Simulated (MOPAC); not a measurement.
**CH8FNSi2: excited-state calculation**

CH8FNSi2, SMILES N[SiH2]C(F)[SiH3], set up with PM6-D3H4, closed shell, dispersion D3H4, COSMO solvent (MOPAC 23.2.5).

The geometry: force field.

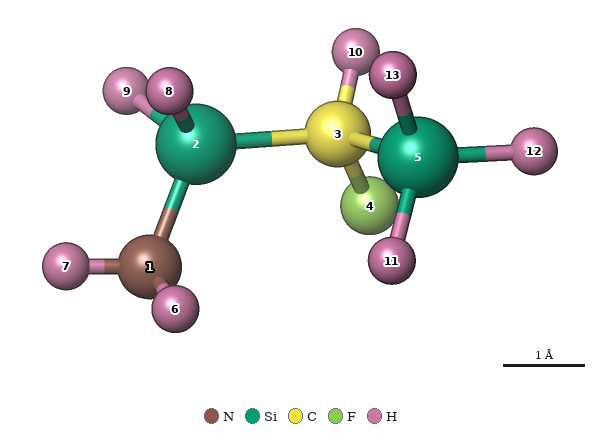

**Figure 1.** The input geometry (ball-and-stick view, seen at a tilt; atoms are numbered from 1 in the order of the input).

Input (run.mop):
```
PM6-D3H4 NSPA=42 MECI RELSCF=100 1SCF RSOLV=3.0 C.I.=(30,2) ITRY=83 EPS=2 AUX(PRECISION=6) T=10M THREADS=1
CH8FNSi2, PM6-D3H4

N     0.000000  0    0.000000  0    0.000000  0   0   0   0
Si    1.640489  1    0.000000  0    0.000000  0   1   0   0
C     1.816684  1  115.228200  1    0.000000  0   2   1   0
F     1.430118  1  112.930570  1   44.432620  1   3   2   1
Si    1.834196  1  110.263500  1  123.221890  1   3   4   2
H     1.027157  1  115.338540  1   70.517380  1   1   2   3
H     1.049371  1  102.544170  1 -120.357330  1   1   6   2
H     1.435688  1  106.498560  1  -54.945090  1   2   1   6
H     1.527066  1  105.409070  1  111.279200  1   2   8   1
H     1.140534  1  102.624090  1  118.260160  1   3   4   5
H     1.472171  1  111.623020  1  177.226140  1   5   3  10
H     1.478794  1  110.539120  1 -123.878450  1   5  11   3
H     1.490988  1  105.070290  1 -116.751690  1   5  11  12
```

Run on 1 thread of Arm Neoverse N1, 90 GiB of memory available, shared host.

Command:
```bash
mopac run.mop
```

Log:
```
MOPAC v23.2.5
PM6-D3H4 CALCULATION RESULTS

 *  PM6-D3H4   - CORRECT DISPERSION AND HYDROGEN BOND TERMS USING THE D3H4 METHOD
 *  C.I.=(N,M) - 2 DOUBLY FILLED LEVELS USED IN A C.I. INVOLVING 30 M.O.'S
 *  EPS=2      - USE COSMO IMPLICIT SOLVATION MODEL
 *  RSOLV=  3.000
 *  NSPA=   42
 *  1SCF       - DO 1 SCF AND THEN STOP
 *  THREADS=1  - MULTI-THREADING NOT USED
 *  RELSCF     - DEFAULT SCF CRITERION MULTIPLIED BY 100.0000
 *              (DEFAULT SCF CRITERION = 0.00010)
 *  ITRY=      - DO A MAXIMUM OF    83 ITERATIONS FOR SCF
 *  AUX        - OUTPUT AUXILIARY INFORMATION
 *  MECI       - M.E.C.I. WORKING TO BE PRINTED
 *
 *      Maximum size of open space = 29 M.O.s
 *      Size requested: 30
 *

          Maximum size of open space = 29 M.O.s
 *
 *  Errors detected in keywords.  Job stopped here to avoid wasting time.
 *

 *                                                                            *
 *     Error and normal termination messages reported in this calculation     *
 *                                                                            *
 * Maximum size of open space = 29 M.O.s                                      *
 * JOB ENDED NORMALLY                                                         *
 *                                                                            *

 TOTAL JOB TIME:             0.00 SECONDS

 == MOPAC DONE ==
```

What the run reported:

- outcome: refused by the program

Diagnosis:

Some settings of this run were drawn to be unusual or wrong. The program refused the input: “Maximum size of open space = 29 M.O.s”
